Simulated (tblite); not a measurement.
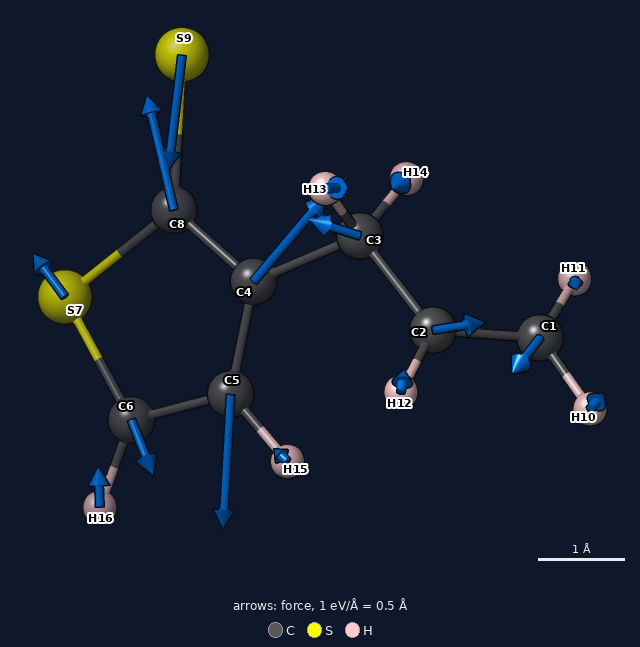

Starting geometry of C7H7S2 (charge −1) with the computed forces as blue arrows. Style: ball-and-stick. Shown at a tilt.

The calculation used tblite 0.8.0, GFN2-xTB geometry optimisation, gas phase. 

### Is this structure relaxed? If not, where do the atoms go?

It isn't relaxed: the largest force vector, on C5, is 3.19 eV/Å. The final displacements have little in common with the starting forces (cosine between the two patterns 0.07). The atom that moves furthest after the best rigid fit is S9 (1.41 Å). By element the largest moves are S 1.41 Å, H 1.27 Å, C 0.67 Å. Near-neighbour distances that change, for instance: C8–S9 1.818 → 1.679 Å, C4–C5 1.348 → 1.410 Å, C6–S7 1.698 → 1.737 Å, C3–H13 1.127 → 1.095 Å. Bond angles that change, for instance: C2–C1–H10 115.3° → 122.5°, S7–C6–H16 126.3° → 119.1°, C3–C2–H12 121.2° → 114.7°. Groups turn about C3–C4 by about 70°. The energy falls by 64.5 kJ/mol in 131 geometry steps.

Timing: the GFN2-xTB geometry optimisation behind this (16 atoms in its input) needed 3.3 s of wall time on one thread of Intel Xeon at 2.5 GHz, with a peak memory of 0.18 GiB. The host was shared with other jobs, which can slow a run.
